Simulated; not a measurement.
**CaZrN: from a guess to a relaxed structure**

The task: take a trial cell of CaZrN to zero force and stress.

Method: DFT PBE, scalar-relativistic, plane waves, PAW.

## Step 1: The structure to begin with

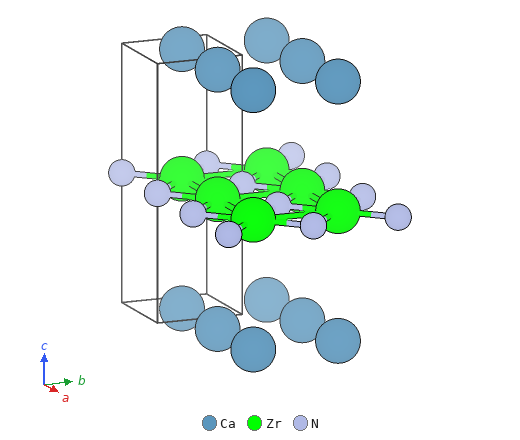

The starting structure, seen slightly off an axis (calcium blue, zirconium green, nitrogen light blue). 3×2×1 cells are drawn. Atoms on the faces are drawn again on the opposite ones.

Coordinates:

```
CELL_PARAMETERS angstrom
2.71853 0.00000 0.00000
0.00000 2.71853 0.00000
0.00000 0.00000 7.90478
ATOMIC_POSITIONS crystal
Ca 0.50000 0.50000 0.00000
Zr 0.50000 0.50000 0.50000
N 0.00000 0.00000 0.50000
```

The cell is invented: random cell by space group and Wyckoff sites (P4/mmm, No. 123). The dimensions are guesses.

## Step 2: A first look at the guess

The input, input.yaml:

```yaml
crystal:
  lattice:
    - [2.71853379, 0.0, 0.0]
    - [0.0, 2.71853379, 0.0]
    - [0.0, 0.0, 7.90477603]
  atoms:
    - { symbol: Ca, position: [0.5, 0.5, 0.0] }
    - { symbol: Zr, position: [0.5, 0.5, 0.5] }
    - { symbol: "N", position: [0.0, 0.0, 0.5] }
basis:
  ecutwfc: 420
kpoints:
  mp_grid: { grid: [6, 6, 2] }
hamiltonian:
  xc: pbe
scf:
  occupations: { method: gaussian, width: 0.1 }
  lower_state_search: "off"
output:
  forces: true
  stress: true
  eigenvalues: true
```

Command:

```
dft run input.yaml --threads 1 --pin off --max-ram 2560MiB --backend cpu --events-out ev --progress --plain --runs-dir out
```

What it wrote, shortened:

```text
[...]
SCF converged after 8 iterations
Free energy (F): -6381.674270 eV
[...]
E sigma→0 (E₀):  -6381.668158 eV
Entropy (-TS):   -0.012224 eV (-4.075 meV/atom)
Fermi energy:    10.645781 eV
[...]
--- Forces (eV/Å), atoms counted from 1 ---
  atom   1  Ca     0.00000000     0.00000000     0.00000000
  atom   2  Zr     0.00000000    -0.00000000     0.00000000
  atom   3  N      0.00000000     0.00000000     0.00000000
[...]
--- Stress (GPa, compression-positive) ---
       89.928878       0.000000       0.000000
        0.000000      89.928878       0.000000
        0.000000       0.000000      -2.831288
  P = ⅓ Tr σ = 59.0088 GPa (590.088 kbar)
--- Band table (eV; the first three rows and the last of 20) ---
  k-point 0: bands = ["-37.8479", "-31.1396", "-16.0978", "-15.1812", "-15.1812", "-12.1106", "-11.2393", "-11.2393", "-5.1791", "6.3342", "6.7437", "7.7724", "9.4700", "9.6204", "9.6204", "10.9800", "10.9944", "13.6301"]
[...]
```

It took 1 s on 1 thread of Intel Xeon 6975P-C (Granite Rapids), shared host; peak memory 0.37 GiB.

Read-out: pressure 59.0 GPa, largest force 0.00 eV/Å, gap on this mesh none (metal). A guess like this is first relaxed loosely on the coarse mesh.

## Step 3: A loose first relaxation

Changes to input.yaml since step 2:

```diff
@@ -22 +22,6 @@
   eigenvalues: true
+relax:
+  adjacent_minimum: "off"
+  f_tol: 0.04
+  max_steps: 70
+  cell: { stress_tol: 0.4 }
```

Command:

```
dft run input.yaml --threads 1 --pin off --max-ram 2560MiB --backend cpu --events-out ev --progress --plain --runs-dir out
```

What it wrote:

```text
Warning: RAYON_NUM_THREADS=1 ignored (pool sized by the plan → 1); use --threads N
Engine: dft, x86_64-unknown-linux-gnu
Pseudopotentials: kind: paw
Pseudopotential: Ca, paw, valence charge 10, recommended cutoff 420 eV (normal), Ca.paw
Pseudopotential: Zr, paw, valence charge 12, recommended cutoff 420 eV (normal), Zr.paw
Pseudopotential: N, paw, valence charge 5, recommended cutoff 420 eV (normal), N.paw
Functional definition: PBE
  parameter kappa = 0.804
  parameter beta = 0.06672455060314922
  exchange = pbe_x(kappa = kappa, mu = beta*pi^2/3)
  correlation = pbe_c(beta = beta)
Crystal: 3 atoms, lattice volume = 58.420 Å³
Basis set: ecut = 420 eV, 1167 PW (Γ), exchange–correlation on 40×40×108 points (8 copies of the dense FFT grid, shifted against one another)
Bands: 18, of which v1, the nominal top of the filled ones, is band 14 counted from 1 (13 counted from 0)
Symmetry: 16 space group operations
Space group: P4/mmm (ITA 123), of the structure as read, at distance tolerance 3.9e-5 Å
k-points: 20 of 72
Non-local potential: Ca, projectors of the file, l = 0: 3, l = 1: 2, l = 2: 2
Non-local potential: Zr, projectors of the file, l = 0: 3, l = 1: 2, l = 2: 2, l = 3: 2
Non-local potential: N, projectors of the file, l = 0: 2, l = 1: 2, l = 2: 1
PAW form: soft (Blöchl's): semilocal exchange-correlation on the pseudo side does not see the compensation charge
PAW one-centre angular grid: Ca, 110 points (default); XC on 64 Gauss nodes
PAW one-centre angular grid: Zr, 590 points (default); XC on 64 Gauss nodes
PAW one-centre angular grid: N, 110 points (default); XC on 64 Gauss nodes
Initial density: superposition of atomic densities (neutral atoms: chi_scale 0, normalization atom), corrected by the library's trained network
Initial wavefunctions: pseudopotential atomic-orbital guess
Functional: x = pbe(κ = 0.804, μ = 0.2195149727645171), c = pbe(β = 0.06672455060314922)
SCF iter   1: F=—  HF=-6381.699850 eV  |F-HF|=—  |Δ(HF+E_count)|=         —  Δρ=1.07e-2  dr2=1.71e-1  ethr=1.77e-3  ⟨swp⟩=6.8  Hψ=2136  notcnv=0
preconditioner: auto → Kerker (q_TF=auto, 2.399 Å⁻¹)  [metal: Δε(μ)=0.021 eV  Ē_g=6.922 eV  σ=0.100 eV  W_gap=0.12  n_scr=10 (ndim 8)  ℏωp=16.1 eV  f_vac=0.000  D(μ)=3.05/eV (n_scr^D=26)]
SCF iter   2: F=—  HF=-6381.682475 eV  |F-HF|=—  |Δ(HF+E_count)|=   1.74e-2  Δρ=6.35e-3  dr2=5.58e-2  ethr=6.34e-4  ⟨swp⟩=1.0  Hψ=520  notcnv=0
SCF iter   3: F=—  HF=-6381.674690 eV  |F-HF|=—  |Δ(HF+E_count)|=   7.78e-3  Δρ=1.87e-3  dr2=2.85e-3  ethr=2.07e-4  ⟨swp⟩=1.4  Hψ=380  notcnv=0
SCF iter   4: F=—  HF=-6381.674343 eV  |F-HF|=—  |Δ(HF+E_count)|=   3.47e-4  Δρ=1.02e-3  dr2=1.66e-3  ethr=1.05e-5  ⟨swp⟩=2.0  Hψ=457  notcnv=0
SCF iter   5: F=—  HF=-6381.674248 eV  |F-HF|=—  |Δ(HF+E_count)|=   9.53e-5  Δρ=4.26e-4  dr2=9.75e-5  ethr=6.14e-6  ⟨swp⟩=1.5  Hψ=369  notcnv=0
SCF iter   6: F=—  HF=-6381.674268 eV  |F-HF|=—  |Δ(HF+E_count)|=   2.04e-5  Δρ=9.24e-5  dr2=1.39e-5  ethr=3.61e-7  ⟨swp⟩=1.9  Hψ=491  notcnv=0  defer=1
SCF iter   7: F=—  HF=-6381.674269 eV  |F-HF|=—  |Δ(HF+E_count)|=   1.52e-6  Δρ=2.44e-5  dr2=5.66e-7  ethr=5.16e-8  ⟨swp⟩=1.6  Hψ=394  notcnv=0  defer=1
SCF iter   8: F=-6381.674270 eV  HF=-6381.674270 eV  |F-HF|=2.02e-9  |Δ(HF+E_count)|=   1.13e-7  Δρ=4.82e-6  dr2=1.67e-8  ethr=3.70e-10  ⟨swp⟩=5.3  Hψ=1666  notcnv=0
SCF 1 converged in 8 iterations: F = -6381.674270 eV  dr2 = 1.67e-8
relax step   1: F+E_penalty+E_count = -6381.67426956 eV  Δ(F+E_penalty+E_count) = +0.000e0 eV  max|allowed force component| = 1.706e-29 eV/Å  Δτ_max = 0.0000 Å  P = +59.009 GPa  Ω = 58.420 Å³  (8 SCF iters, dr2 threshold 1.00e-7 eV, accepted)
Crystal: 3 atoms, lattice volume = 64.103 Å³
Basis set: ecut = 420 eV, 1239 PW (Γ), exchange–correlation on 40×40×108 points (8 copies of the dense FFT grid, shifted against one another)
Initial density: handed on by an earlier stage of this run
Initial wavefunctions: those handed on with the density
SCF iter   1: F=—  HF=-6384.279495 eV  |F-HF|=—  |Δ(HF+E_count)|=         —  Δρ=2.84e-2  dr2=1.04e0  ethr=3.10e-3  ⟨swp⟩=6.0  Hψ=1760  notcnv=0
preconditioner: auto → Kerker (q_TF=auto, 2.362 Å⁻¹)  [metal: Δε(μ)=0.029 eV  Ē_g=6.667 eV  σ=0.100 eV  W_gap=0.16  n_scr=16 (ndim 8)  ℏωp=15.3 eV  f_vac=0.000  D(μ)=4.25/eV (n_scr^D=48)]
SCF iter   2: F=—  HF=-6384.132210 eV  |F-HF|=—  |Δ(HF+E_count)|=   1.47e-1  Δρ=8.05e-3  dr2=2.00e-1  ethr=3.10e-3  ⟨swp⟩=2.0  Hψ=648  notcnv=0  defer=2
preconditioner: auto → none  [insulator: Δε(μ)=0.171 eV  Ē_g=6.845 eV  σ=0.100 eV  W_gap=0.63  n_scr=16 (ndim 8)  ℏωp=15.3 eV  f_vac=0.000  D(μ)=2.21/eV (n_scr^D=18)  ε∞_Penn≈6.0]
SCF iter   3: F=—  HF=-6384.142960 eV  |F-HF|=—  |Δ(HF+E_count)|=   1.07e-2  Δρ=1.14e-2  dr2=7.19e-1  ethr=7.41e-4  ⟨swp⟩=2.1  Hψ=514  notcnv=0  defer=3  recentre
SCF iter   4: F=—  HF=-6384.101823 eV  |F-HF|=—  |Δ(HF+E_count)|=   4.11e-2  Δρ=2.78e-3  dr2=7.32e-3  ethr=7.41e-4  ⟨swp⟩=1.9  Hψ=536  notcnv=0  defer=2
SCF iter   5: F=—  HF=-6384.100933 eV  |F-HF|=—  |Δ(HF+E_count)|=   8.90e-4  Δρ=1.17e-3  dr2=7.95e-4  ethr=2.71e-5  ⟨swp⟩=2.1  Hψ=492  notcnv=0  defer=2
SCF iter   6: F=—  HF=-6384.100970 eV  |F-HF|=—  |Δ(HF+E_count)|=   3.67e-5  Δρ=2.11e-4  dr2=3.81e-5  ethr=2.94e-6  ⟨swp⟩=2.0  Hψ=443  notcnv=0  defer=2
SCF iter   7: F=—  HF=-6384.100981 eV  |F-HF|=—  |Δ(HF+E_count)|=   1.13e-5  Δρ=4.09e-5  dr2=5.51e-6  ethr=1.41e-7  ⟨swp⟩=2.3  Hψ=503  notcnv=0  defer=2
SCF iter   8: F=—  HF=-6384.100981 eV  |F-HF|=—  |Δ(HF+E_count)|=   3.97e-7  Δρ=1.46e-5  dr2=6.22e-7  ethr=2.04e-8  ⟨swp⟩=1.1  Hψ=361  notcnv=0  defer=2
SCF iter   9: F=-6384.100981 eV  HF=-6384.100981 eV  |F-HF|=7.12e-8  |Δ(HF+E_count)|=   5.22e-8  Δρ=6.36e-6  dr2=7.62e-8  ethr=1.11e-9  ⟨swp⟩=4.1  Hψ=1085  notcnv=0
SCF 2 converged in 9 iterations: F = -6384.100981 eV  dr2 = 7.62e-8
relax step   2: F+E_penalty+E_count = -6384.10098090 eV  Δ(F+E_penalty+E_count) = -2.427e0 eV  max|allowed force component| = 3.899e-28 eV/Å  Δτ_max = 0.0000 Å  P = +30.663 GPa  Ω = 64.103 Å³  energy of the carried Pulay correction = -8.264e-3 eV  (9 SCF iters, dr2 threshold 3.00e-7 eV, accepted)
Crystal: 3 atoms, lattice volume = 69.637 Å³
Basis set: ecut = 420 eV, 1311 PW (Γ), exchange–correlation on 40×40×108 points (8 copies of the dense FFT grid, shifted against one another)
iter 1 solved again at ethr=2.78e-3 eV; its pass at ethr=3.10e-3 eV (dr2=7.51e-1 eV) is discarded
SCF iter   1: F=—  HF=-6385.455931 eV  |F-HF|=—  |Δ(HF+E_count)|=         —  Δρ=2.33e-2  dr2=7.58e-1  ethr=2.78e-3  ⟨swp⟩=1.0  Hψ=2327  notcnv=0
preconditioner: auto → Kerker (q_TF=auto, 2.330 Å⁻¹)  [metal: Δε(μ)=0.016 eV  Ē_g=6.382 eV  σ=0.100 eV  W_gap=0.09  n_scr=16 (ndim 8)  ℏωp=14.7 eV  f_vac=0.000  D(μ)=4.24/eV (n_scr^D=48)]
SCF iter   2: F=—  HF=-6385.345087 eV  |F-HF|=—  |Δ(HF+E_count)|=   1.11e-1  Δρ=7.78e-3  dr2=1.51e-1  ethr=2.78e-3  ⟨swp⟩=2.0  Hψ=548  notcnv=0
preconditioner: auto → none  [insulator: Δε(μ)=0.134 eV  Ē_g=6.555 eV  σ=0.100 eV  W_gap=0.58  n_scr=16 (ndim 8)  ℏωp=14.7 eV  f_vac=0.000  D(μ)=1.75/eV (n_scr^D=8)  ε∞_Penn≈6.0]
SCF iter   3: F=—  HF=-6385.348357 eV  |F-HF|=—  |Δ(HF+E_count)|=   3.27e-3  Δρ=8.31e-3  dr2=4.19e-1  ethr=5.60e-4  ⟨swp⟩=2.0  Hψ=583  notcnv=0  defer=2  recentre
SCF iter   4: F=—  HF=-6385.317009 eV  |F-HF|=—  |Δ(HF+E_count)|=   3.13e-2  Δρ=1.98e-3  dr2=6.75e-3  ethr=5.60e-4  ⟨swp⟩=2.0  Hψ=481  notcnv=0  defer=2
SCF iter   5: F=—  HF=-6385.315831 eV  |F-HF|=—  |Δ(HF+E_count)|=   1.18e-3  Δρ=6.82e-4  dr2=2.56e-4  ethr=2.50e-5  ⟨swp⟩=1.7  Hψ=507  notcnv=0  defer=1
SCF iter   6: F=—  HF=-6385.315819 eV  |F-HF|=—  |Δ(HF+E_count)|=   1.26e-5  Δρ=1.48e-4  dr2=1.46e-5  ethr=9.49e-7  ⟨swp⟩=2.0  Hψ=457  notcnv=0  defer=1
SCF iter   7: F=-6385.315818 eV  HF=-6385.315818 eV  |F-HF|=3.29e-8  |Δ(HF+E_count)|=   9.31e-7  Δρ=2.10e-5  dr2=2.03e-7  ethr=1.11e-9  ⟨swp⟩=3.6  Hψ=1545  notcnv=0
SCF 3 converged in 7 iterations: F = -6385.315818 eV  dr2 = 2.03e-7
relax step   3: F+E_penalty+E_count = -6385.31581759 eV  Δ(F+E_penalty+E_count) = -1.215e0 eV  max|allowed force component| = 1.288e-29 eV/Å  Δτ_max = 0.0000 Å  P = +11.700 GPa  Ω = 69.637 Å³  energy of the carried Pulay correction = -1.586e-2 eV  (7 SCF iters, dr2 threshold 3.00e-7 eV, accepted)
[... 14 lines left out ...]
relax step   4: F+E_penalty+E_count = -6385.65265918 eV  Δ(F+E_penalty+E_count) = -3.368e-1 eV  max|allowed force component| = 7.363e-30 eV/Å  Δτ_max = 0.0000 Å  P = +3.466 GPa  Ω = 70.375 Å³  energy of the carried Pulay correction = -1.812e-2 eV  (8 SCF iters, dr2 threshold 3.00e-7 eV, accepted)
[... 12 lines left out ...]
relax step   5: F+E_penalty+E_count = -6385.68171404 eV  Δ(F+E_penalty+E_count) = -2.905e-2 eV  max|allowed force component| = 7.346e-30 eV/Å  Δτ_max = 0.0000 Å  P = +0.662 GPa  Ω = 71.395 Å³  energy of the carried Pulay correction = -1.961e-2 eV  (7 SCF iters, dr2 threshold 3.00e-7 eV, accepted)
[... 10 lines left out ...]
relax step   6: F+E_penalty+E_count = -6385.68222041 eV  Δ(F+E_penalty+E_count) = -5.064e-4 eV  max|allowed force component| = 2.186e-30 eV/Å  Δτ_max = 0.0000 Å  P = +0.023 GPa  Ω = 71.895 Å³  energy of the carried Pulay correction = -2.018e-2 eV  (6 SCF iters, dr2 threshold 3.00e-7 eV, accepted)
[... 12 lines left out ...]
relax step   7: F+E_penalty+E_count = -6385.76237719 eV  Δ(F+E_penalty+E_count) = -8.016e-2 eV  max|allowed force component| = 6.229e-30 eV/Å  Δτ_max = 0.0000 Å  P = +1.049 GPa  Ω = 71.895 Å³  stress off target by 1.46e0 GPa  SCF on the basis re-selected at this cell (its energy is not comparable with the rows above)  (7 SCF iters)
[... 11 lines left out ...]
relax step   8: F+E_penalty+E_count = -6385.76468156 eV  Δ(F+E_penalty+E_count) = -2.304e-3 eV  max|allowed force component| = 1.236e-29 eV/Å  Δτ_max = 0.0000 Å  P = +0.100 GPa  Ω = 72.713 Å³  energy of the carried Pulay correction = -6.832e-4 eV  (6 SCF iters, dr2 threshold 3.00e-7 eV, accepted)
iter 1 solved again at ethr=2.82e-6 eV; its pass at ethr=3.10e-3 eV (dr2=7.61e-4 eV) is discarded
SCF iter   1: F=—  HF=-6385.765394 eV  |F-HF|=—  |Δ(HF+E_count)|=         —  Δρ=3.73e-5  dr2=2.97e-7  ethr=2.82e-6  ⟨swp⟩=2.1  Hψ=2776  notcnv=0
eigensolver tolerance schedule: the retry pair's looser diagonalisation over-reported the residual by 2558.19 of it (diagonalisation noise at an unbounded share of the residual, at the tolerance the schedule requests for it); recorded, not acted on — ethr = c·dr2/N_el stays at c = 1.0e-1
preconditioner: auto → Kerker (q_TF=auto, 2.313 Å⁻¹)  [metal: Δε(μ)=0.089 eV  Ē_g=6.213 eV  σ=0.100 eV  W_gap=0.47  n_scr=16 (ndim 8)  ℏωp=14.4 eV  f_vac=0.000  D(μ)=3.26/eV (n_scr^D=30)]
SCF iter   2: F=—  HF=-6385.765369 eV  |F-HF|=—  |Δ(HF+E_count)|=   2.47e-5  Δρ=1.89e-5  dr2=9.30e-8  ethr=1.10e-9  ⟨swp⟩=2.5  Hψ=654  notcnv=0
SCF iter   3: F=—  HF=-6385.765369 eV  |F-HF|=—  |Δ(HF+E_count)|=   1.98e-7  Δρ=9.24e-6  dr2=2.41e-8  ethr=3.44e-10  ⟨swp⟩=1.9  Hψ=417  notcnv=0
SCF iter   4: F=—  HF=-6385.765369 eV  |F-HF|=—  |Δ(HF+E_count)|=   5.81e-8  Δρ=1.60e-6  dr2=3.16e-9  ethr=8.92e-11  ⟨swp⟩=2.0  Hψ=471  notcnv=0
SCF iter   5: F=-6385.765369 eV  HF=-6385.765369 eV  |F-HF|=7.02e-10  |Δ(HF+E_count)|=   1.08e-9  Δρ=6.69e-7  dr2=1.11e-9  ethr=7.11e-12  ⟨swp⟩=4.0  Hψ=1146  notcnv=0
SCF 9 converged in 5 iterations: F = -6385.765369 eV  dr2 = 1.11e-9
relax step   9: F+E_penalty+E_count = -6385.76536921 eV  Δ(F+E_penalty+E_count) = -6.876e-4 eV  max|allowed force component| = 1.341e-29 eV/Å  Δτ_max = 0.0000 Å  P = +0.100 GPa  Ω = 72.713 Å³  stress off target by 1.35e-1 GPa  SCF on the basis re-selected at this cell (its energy is not comparable with the rows above)  (5 SCF iters)
basis re-selected at this cell: Δ(F+E_penalty+E_count) = -6.876e-4 eV, ΔP = -0.000 GPa vs the last step (what re-selecting the basis moved, of the pressure what is left beyond the Pulay correction that the steps carried, after the strain that the cell walked since its last selection, with what the two solves' SCF thresholds leave and, on support functions, any second-order correction that the steps lacked; it is no measure of the basis error at this ecutwfc). This SCF's stress stands 1.35e-1 GPa from its target on what of the cell is left free (relax.cell.stress_tol is 4.00e-1 GPa) and its largest allowed force component is 1.34e-29 eV/Å (relax.f_tol is 4.00e-2 eV/Å): within both
SCF converged after 5 iterations
Free energy (F): -6385.765369 eV
Harris-Foulkes:  -6385.765369 eV  (|F-HF|=7.02e-10)
Internal energy: -6385.749069 eV  (E = F + TS)
E sigma→0 (E₀):  -6385.757219 eV
Entropy (-TS):   -0.016300 eV (-5.433 meV/atom)
Fermi energy:    8.225449 eV
--- Per-component energies (eV) ---
  E_band       = -315.058436
  E_kinetic    = 739.565485
  E_local      = -2177.471839  (includes V_loc(G=0)·N_el)
  E_nonlocal   = 188.215304
  E_hartree    = 767.332771
  E_xc         = -358.077622
  E_vxc        = -437.227850  (∫ρ·V_xc dr)
  E_paw        = -3938.644824  (= ΣΔE_a)
  E_vpaw       = -162.804822  (= ΣTr[D̂ρ^β])
  E_aug_tail   = 0.000110  (compensation charges beyond the density's cutoff)
  E_ewald      = -1606.668454
  E_smearing   = -0.016300  (= −TS)
  E_closure    = 0.000000  (closes the sum)
  Σ components = -6385.765369   (vs F -6385.765369, Δ=0.00e0)
--- Forces (eV/Å), atoms counted from 1 ---
  atom   1  Ca    -0.00000000     0.00000000     0.00000000
  atom   2  Zr     0.00000000    -0.00000000     0.00000000
  atom   3  N     -0.00000000     0.00000000     0.00000000
  max |Σ_I F_I| component: 2.37e-30 eV/Å
--- Stress (GPa, compression-positive) ---
        0.135136       0.000000       0.000000
        0.000000       0.135136       0.000000
        0.000000       0.000000       0.028529
  P = ⅓ Tr σ = 0.0996 GPa (0.996 kbar)
--- Band table (eV; the first three rows and the last of 20) ---
  k-point 0: bands = ["-41.1369", "-33.6589", "-19.3381", "-18.8154", "-18.8154", "-14.6973", "-14.3762", "-14.3762", "-6.4263", "4.6247", "4.7095", "6.6267", "6.6412", "6.6412", "7.6246", "9.0802", "9.4818", "10.7300"]
  k-point 1: bands = ["-41.1369", "-33.6589", "-19.3375", "-18.8154", "-18.8154", "-14.6989", "-14.3762", "-14.3762", "-6.4252", "4.1003", "6.2253", "6.3216", "6.6296", "6.6406", "6.6406", "9.0711", "9.5642", "10.7889"]
  k-point 2: bands = ["-41.1198", "-33.6414", "-19.3191", "-19.0358", "-18.7875", "-14.6794", "-14.5291", "-14.3629", "-6.0225", "4.5540", "4.8926", "5.1399", "5.5295", "7.9563", "8.1798", "9.3267", "9.3781", "10.7425"]
  k-point 19: bands = ["-41.0016", "-33.5213", "-19.4159", "-19.4159", "-19.1954", "-14.8773", "-14.8773", "-14.5610", "-6.1930", "5.6721", "5.6721", "6.1544", "7.7470", "7.9879", "7.9879", "9.5883", "9.9505", "9.9505"]
--- Relaxed structure (7 steps of the walk, 7 accepted, 2 SCFs on fresh bases) ---
  F+E_penalty+E_count = -6385.76536921 eV   max|allowed force component| = 1.341e-29 eV/Å   (the final SCF, on the basis selected at the relaxed cell)
  cell:  # Å, volume = 72.7134 Å³
    - [3.1298542383207404, -3.710691944947007e-33, 0.0]
    - [-3.710691944947007e-33, 3.1298542383207404, 0.0]
    - [0.0, 0.0, 7.422769881265479]
  atoms:
    - { symbol: Ca, position: [0.49999999999999994, 0.49999999999999994, 0.0] }
    - { symbol: Zr, position: [0.49999999999999994, 0.49999999999999994, 0.49999999999999994] }
    - { symbol: N, position: [-1.7592919755636412e-35, -2.047414592240007e-36, 0.49999999999999994] }
```

Wall time 10 s (1 thread of Intel Xeon 6975P-C (Granite Rapids), shared host); peak memory 0.4 GiB.

Step by step:

| step | energy from step 1 (eV/cell) | largest force component (eV/Å) | pressure (GPa) | volume (Å³) |
| --- | --- | --- | --- | --- |
| 1 | 0.0000 | 0.0000 | 59.01 | 58.42 |
| 2 | -2.4267 | 0.0000 | 30.66 | 64.10 |
| 3 | -3.6415 | 0.0000 | 11.70 | 69.64 |
| 4 | -3.9784 | 0.0000 | 3.47 | 70.38 |
| 5 | -4.0074 | 0.0000 | 0.66 | 71.39 |
| 6 | -4.0079 | 0.0000 | 0.02 | 71.89 |
| 7 | -4.0881 | 0.0000 | 1.05 | 71.89 |
| 8 | -4.0904 | 0.0000 | 0.10 | 72.71 |
| 9 | -4.0911 | 0.0000 | 0.10 | 72.71 |

Step 1 is the start. Steps 7, 9 each repeat the geometry before them on a plane-wave basis chosen anew, so the energy can jump there without any move.

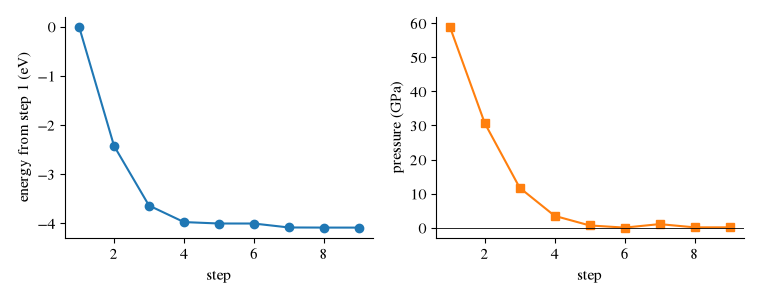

Energy and pressure along the relaxation.

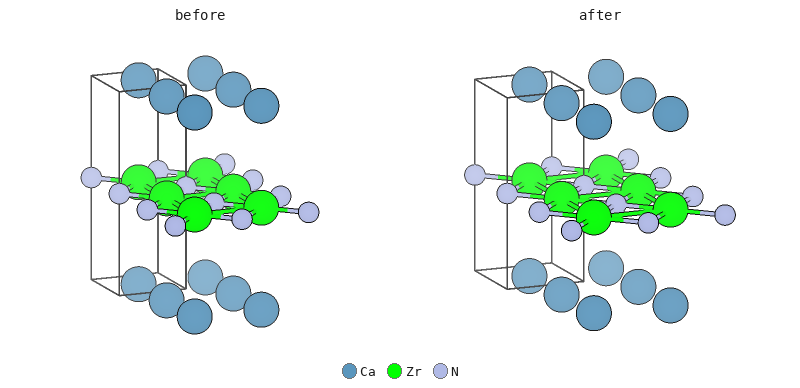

The structure before (left) and after (right) the relaxation, drawn at the same scale.

|  | before | after | change |
| --- | --- | --- | --- |
| a (Å) | 2.719 | 3.130 | +15.1 % |
| b (Å) | 2.719 | 3.130 | +15.1 % |
| c (Å) | 7.905 | 7.423 | -6.1 % |
| volume (Å³/atom) | 19.47 | 24.24 | +24.5 % |
| shortest distance (Å) | 1.922 | 2.213 | +15.1 % |
| space group (0.01 Å) | P4/mmm | P4/mmm | same |

The run keeps the 16 symmetry operations of the start, so it could not have lowered the symmetry.

(Part 1 of 2 ends here.)
